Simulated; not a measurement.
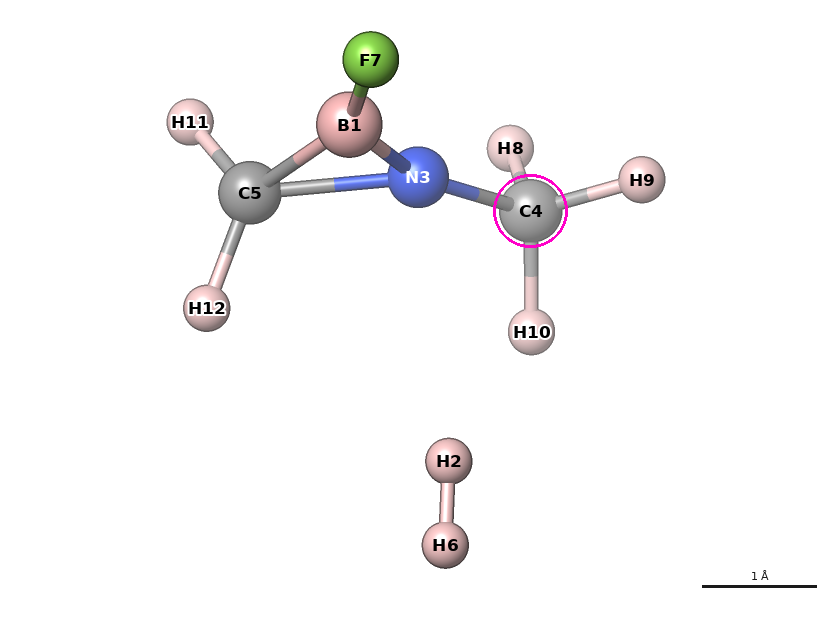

Orthographic view. Depth is shown by fading: the farther an atom, the more it takes the colour of the background. The computed structure is the end point of a PBE0-D4/def2-TZVP optimisation.

> Name the neighbours of the circled atom.

The circled atom is C4; it is bonded to N3, H8, H9, H10.

> Of B1 and C5, which is nearer the viewer?

B1; the bond to C5 points away from the viewer, so it looks shorter than its 1.54 Å.

> Which atom is farthest from the viewer?

H8, 1.9 Å behind the mean position.

> Which atom is nearest the viewer?

F7, 2.2 Å in front of the mean position.

The PBE0-D4/def2-TZVP run behind this (12 atoms in its input) took 92 s of wall time on 4 threads of Arm Neoverse V1. The host was shared with other jobs. The program was a development build.
